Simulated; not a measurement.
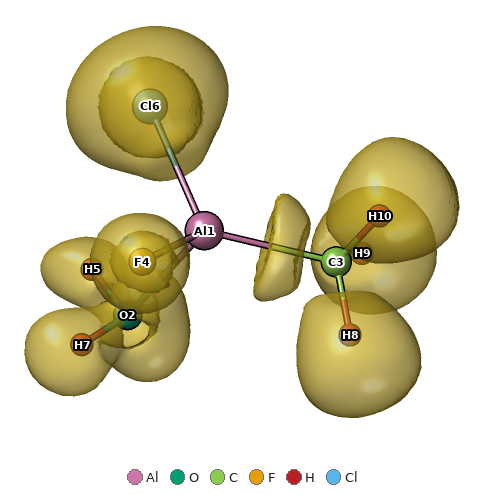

Figure 1: CH5AlClFO. Isosurface of the electron localisation function at 0.8 (yellow), seen at a tilt. Core shells and regions of very low density are left out.

These are results of RKS revPBE-D4/def2-SVP, not measurements.

```xyz
10

Al   -0.4083    0.3629    0.2912
O     1.5386    0.8875    0.0732
C    -0.7553   -1.3081   -0.6494
F    -0.9545    1.8469   -0.3468
H     1.8080    1.0066    1.0133
Cl   -0.2441    0.3761    2.4556
H     1.5155    1.7921   -0.3061
H    -0.5527   -1.2112   -1.7371
H    -0.1310   -2.1381   -0.2567
H    -1.8165   -1.6149   -0.5374
```

Identify the bonds, lone pairs and shells in this picture.

Answer. At this value the surface marks out one region between bonded Al–C atoms (shared pairs), three regions around hydrogen nuclei, one region on Cl in which the atom's valence shell and bonds are merged, one region wrapped around F (its valence shell) and one joined region spread over several atoms (H, O), in which their bonds and any lone pairs are merged.

Values along some short contacts:
Al–F (1.71 Å): the ELF peaks at about 0.85 in the valence shell of F, 0.6 Å from its nucleus, and is about 0.25 at the midpoint. C–Al (1.95 Å): the ELF peaks at about 0.95 between the atoms: a polar covalent bond.

The revPBE-D4/def2-SVP relaxation behind this (10 atoms in its input) took 17 s (wall time) on 2 threads of Intel Xeon Platinum 8488C (Sapphire Rapids), with a peak memory of 0.2 GiB. Launch command: `dft run input.yaml --threads 2 --pin off --max-ram 3072MiB --backend cpu --events-out ev --progress --plain --runs-dir out`. The host was shared, and the program was a development build.
